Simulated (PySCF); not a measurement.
**Excited-state calculation, with input and output: C5H6FNS**

The run: excited-state calculation of C5H6FNS. Method and program: TDDFT BLYP/def2-SVPD, vertical, gas phase, core orbitals frozen in the response (PySCF 2.14.0).

The geometry comes from this level: GFN2-xTB. It belongs to a series of runs on one base structure; here: BLYP/def2-SVPD; 3 states.

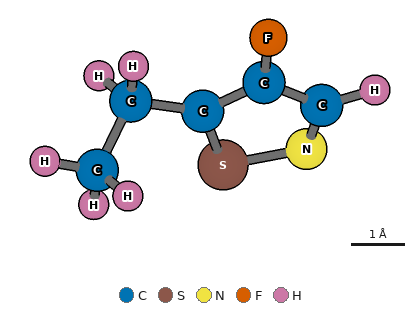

Figure 1. The structure (ball-and-stick view, seen at a tilt).

## Key numbers

```csv
quantity,value
outcome,converged
total energy,−746.429484 hartree
HOMO,−6.16 eV
LUMO,−1.82 eV
dipole moment,2.13 D
mean polarisability,84.33 a.u.
lowest singlet excitation,5.15 eV
hardware,"1 CPU thread, shared host"
wall time,39 s
peak memory,0.72 GiB
```

## Notes

Settings chosen away from the usual ones: BLYP/def2-SVPD; 3 states.

## The input
```
{"job": {"kind": "uv", "xc": "BLYP", "basis": "def2-SVPD", "nstates": 3, "ntriplets": 2, "tda": false}, "charge": 0, "multiplicity": 1}
C     -2.017800    -0.593619     0.585479
C     -1.095534     0.297870    -0.245424
C      0.337449     0.004933     0.023782
S      1.052088    -1.554633    -0.143321
N      2.539366    -1.075375     0.320804
C      2.563155     0.198020     0.603548
C      1.327510     0.853572     0.449284
F      1.137706     2.160538     0.690280
H     -1.846280    -1.640996     0.347450
H     -3.056821    -0.353543     0.376249
H     -1.835803    -0.445412     1.647369
H     -1.281732     1.349736    -0.016325
H     -1.303619     0.140288    -1.307604
H      3.479637     0.658149     0.926287
```

The first line tells a small driver script what to run in PySCF; the rest is the geometry in Å.

Launch command:
```bash
OMP_NUM_THREADS=1 python <driver script> task.json out
```

## Log
```
coarse grid: 12928 points
cycle   1  E = -746.2226145458  dE =  1.110e+00  |g| = 6.176e-01  |ddm| = 6.807e+00
cycle   2  E = -746.0267023448  dE =  1.959e-01  |g| = 1.108e+00  |ddm| = 2.542e+00
cycle   3  E = -746.3006222579  dE = -2.739e-01  |g| = 2.324e-01  |ddm| = 1.741e+00
cycle   4  E = -746.3098039856  dE = -9.182e-03  |g| = 1.231e-01  |ddm| = 4.751e-01
cycle   5  E = -746.3135498855  dE = -3.746e-03  |g| = 3.080e-02  |ddm| = 2.355e-01
cycle   6  E = -746.3137800076  dE = -2.301e-04  |g| = 1.023e-02  |ddm| = 5.695e-02
cycle   7  E = -746.3138016481  dE = -2.164e-05  |g| = 4.513e-03  |ddm| = 2.374e-02
cycle   8  E = -746.3138068924  dE = -5.244e-06  |g| = 1.186e-03  |ddm| = 8.810e-03
final grid: 122616 points
cycle   9  E = -746.4294559949  dE = -5.365e-05  |g| = 1.121e-02  |ddm| = 1.804e-01
cycle  10  E = -746.4293733700  dE =  8.262e-05  |g| = 2.220e-02  |ddm| = 4.002e-02
cycle  11  E = -746.4294811189  dE = -1.077e-04  |g| = 3.016e-03  |ddm| = 2.946e-02
cycle  12  E = -746.4294836422  dE = -2.523e-06  |g| = 7.560e-04  |ddm| = 5.685e-03
cycle  13  E = -746.4294837501  dE = -1.079e-07  |g| = 3.875e-04  |ddm| = 1.658e-03
cycle  14  E = -746.4294837825  dE = -3.241e-08  |g| = 1.391e-04  |ddm| = 7.003e-04
cycle  15  E = -746.4294837866  dE = -4.093e-09  |g| = 5.407e-05  |ddm| = 2.597e-04
cycle  16  E = -746.4294837873  dE = -7.292e-10  |g| = 1.103e-05  |ddm| = 9.431e-05
```

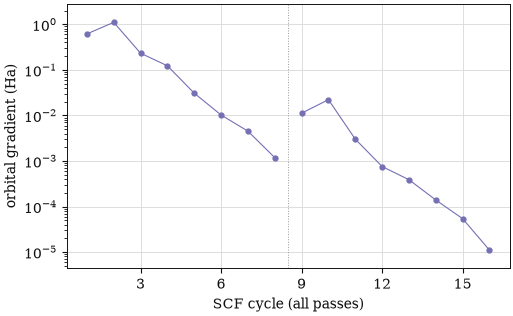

Figure 2. Convergence of the self-consistent field: orbital gradient against the SCF cycle. The dotted line marks the change from a coarse to the final integration grid. The first 8 cycles use a coarse grid, the final grid takes over at cycle 9, and the field converges after 16 cycles in all.

```
converged SCF energy = -746.4294837873

Static polarisability (au): isotropic 84.334, principal 60.071 88.733 104.197

Singlet excitations
state   eV       nm        f      main configurations
  1   5.1458    240.9   0.00978   H-2->L 0.89
  2   5.1564    240.4   0.08512   H->L 0.80
  3   5.3715    230.8   0.00575   H->L+1 0.92

Triplet excitations (Tamm-Dancoff, eV): 3.8584 4.1796
```

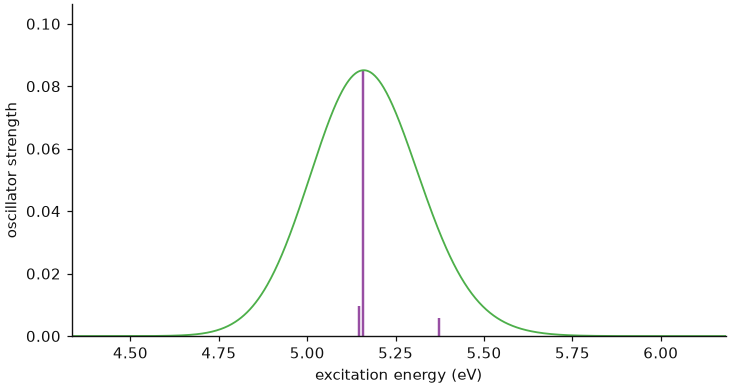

Figure 3. Computed excitations as sticks (degenerate states added up, dark ones marked on the axis), with a Gaussian envelope of 0.35 eV full width at half maximum, scaled to the tallest. Of the 3 states the lowest lies at 5.15 eV (f = 0.010); the strongest line is at 5.16 eV, or 240 nm (f = 0.085).

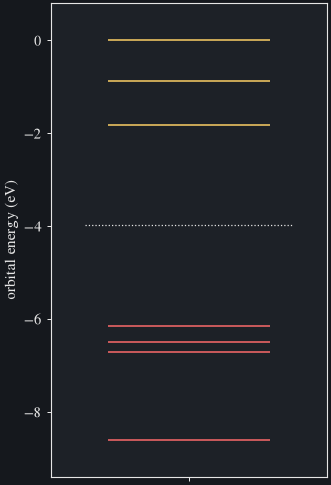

Figure 4. Orbital energies near the frontier; the dotted line parts filled from empty levels, and levels within 0.02 eV of each other stand side by side. Highest filled −6.16 eV, lowest empty −1.82 eV, 4.34 eV apart.

Hardware: one thread of Intel Xeon Platinum 8488C. The machine was shared with other jobs.
